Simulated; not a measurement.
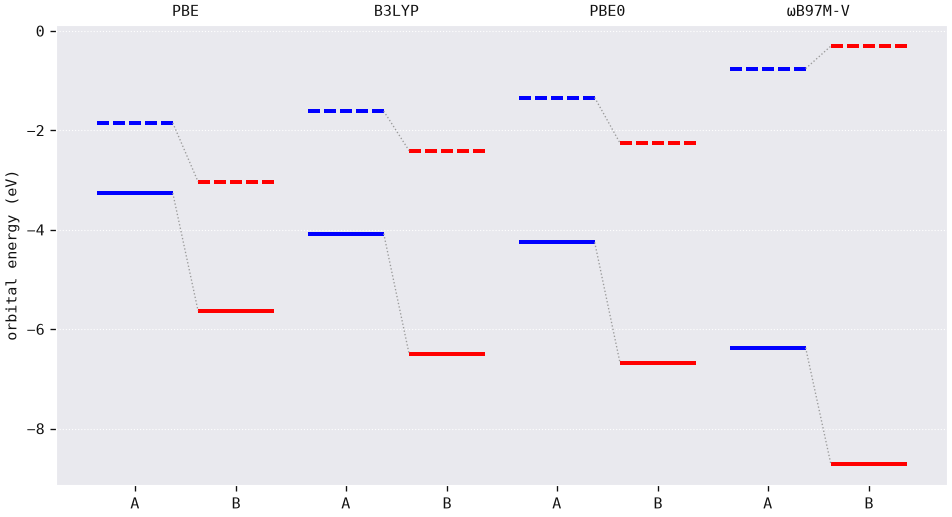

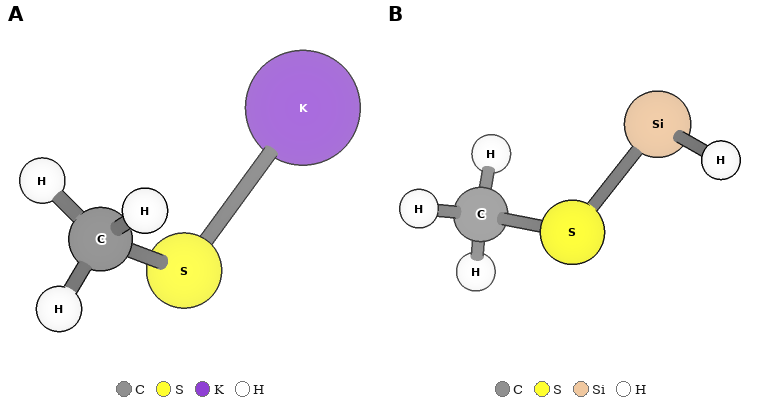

One change: A, CH₃KS (SMILES C[S][K]), becomes B, CH₄SSi (SMILES CS[SiH]). K on S is replaced by SiH. HOMO (solid) and LUMO (dashed) computed in def2-TZVPP at PBE0-D4/def2-TZVP geometries, both minima by their frequencies, gas phase.

What does the change do to HOMO and LUMO?

Answer. PBE: the HOMO falls by 2.37 eV, the LUMO falls by 1.18 eV, and the separation goes from 1.41 to 2.60 eV. B3LYP: the HOMO falls by 2.41 eV, the LUMO falls by 0.79 eV, and the separation goes from 2.47 to 4.08 eV. PBE0: the HOMO falls by 2.42 eV, the LUMO falls by 0.91 eV, and the separation goes from 2.91 to 4.42 eV. ωB97M-V: the HOMO falls by 2.35 eV, the LUMO rises by 0.45 eV, and the separation goes from 5.62 to 8.42 eV.

Do the functionals agree on the effect?

Answer. Not on every direction; the HOMO shift lies between −2.42 and −2.35 eV and the LUMO shift between −1.18 and 0.45 eV, while the separations themselves differ by up to 5.8 eV between functionals.
